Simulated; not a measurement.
# Ligand exchange: C3H9B + C4H10S → C2H7BS + C5H12

Gas-phase species: C3H9B `CBCC`, singlet; C4H10S (isobutyl mercaptan) `CC(C)CS`, singlet; C2H7BS `CCBS`, singlet; C5H12 (isopentane) `CCC(C)C`, singlet. The partners trade CH3 for SH: B–CH3 and C–SH bonds give way to B–SH and C–CH3.

Shapes, held fixed at every level: PBE0-D4/def2-TZVP. Flexible molecules stand in one conformer, not always the lowest. Programs: an electronic-structure code. Electronic energies: no zero-point or thermal term.

| level | kind | ΔE (kJ/mol) | less CCSD(T)/CBS estimate |
| --- | --- | --- | --- |
| HF/def2-TZVPP | Hartree–Fock | -95.3 | +2.2 |
| r2SCAN-D4/def2-TZVPP | meta-GGA | -98.9 | -1.4 |
| PBE0-D4/def2-TZVPP | global hybrid | -98.2 | -0.7 |
| wB97X-V/def2-TZVPP | range-separated hybrid | -95.1 | +2.4 |
| CCSD(T)/def2-TZVPP | coupled cluster or CI | -100.8 | -3.3 |
| CCSD/def2-TZVPP | coupled cluster or CI | -99.5 | -2.0 |
| CCSD(T)/CBS estimate | coupled cluster or CI | -97.5 | 0.0 |

The highest level, CCSD(T)/CBS estimate, gives ΔE = -97.5 kJ/mol; the levels span -100.8 to -95.1. The column of differences is taken from that level and isn't an error. No measured value is set beside it here. The CBS estimate extrapolates MP2 from def2-TZVPP and def2-QZVPP and adds CCSD(T) − MP2 in the triple-zeta set, cores frozen.

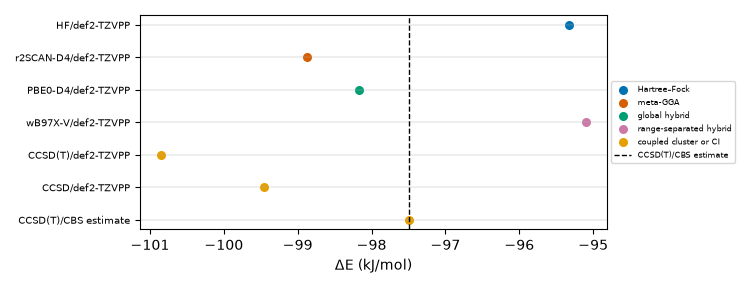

The values of the table, level by level.

Cost: 22 timed runs behind this (inputs of 11 to 17 atoms) needed 2.9 s to 16 min of wall time each (median 19 s), on 2 to 4 threads of AMD EPYC 7R13 or Arm Neoverse V1 (where recorded), plus one NVIDIA H100 GPU for 7 of the runs. Some hosts and some GPUs were shared with other jobs. The program was a development build.
